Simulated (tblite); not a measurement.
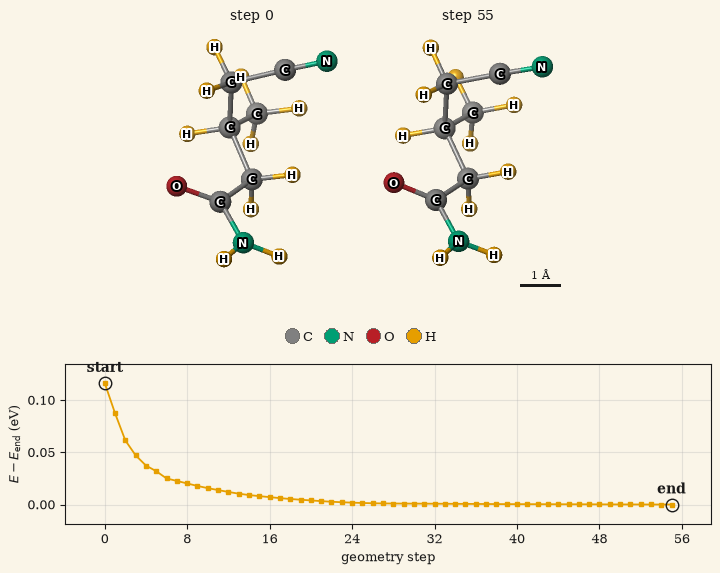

First and last geometry of a relaxation of C$_{6}$H$_{10}$N$_{2}$O, with the history of the run. Style: ball-and-stick. Shown from a free direction.

Computed with tblite 0.8.0, GFN2-xTB geometry optimisation, gas phase. 

**What do the curves and the structures tell?**

It converged. The largest move after the best rigid fit is that of an N atom, 0.16 Å. Largest moves by element: N 0.16 Å, C 0.11 Å, H 0.11 Å, O 0.10 Å. Some distances before and after: C–C 1.486 → 1.437 Å, C–H 1.119 → 1.095 Å, C–O 1.225 → 1.211 Å, C–N 1.365 → 1.353 Å. Among the angles between lasting bonds that change: C–C–C 113.7° → 110.4°, C–C–H 106.5° → 109.6°, H–C–H 105.5° → 108.5°. After 55 geometry steps the energy has fallen by 0.116 eV.

```csv
step,"E − E(0), eV"
0,0.0000
1,-0.0289
2,-0.0549
3,-0.0692
4,-0.0790
5,-0.0844
6,-0.0914
7,-0.0937
8,-0.0961
9,-0.0985
10,-0.1006
12,-0.1043
15,-0.1083
17,-0.1102
19,-0.1117
22,-0.1137
24,-0.1145
27,-0.1152
29,-0.1154
31,-0.1155
34,-0.1156
36,-0.1158
38,-0.1159
41,-0.1160
43,-0.1160
46,-0.1161
48,-0.1162
50,-0.1162
53,-0.1163
55,-0.1163
```

Timing: the GFN2-xTB geometry optimisation behind this (19 atoms in its input) took 0.55 s (wall time) on one thread of Arm Neoverse N1, with a peak memory of 0.18 GiB. The host was shared with other jobs.
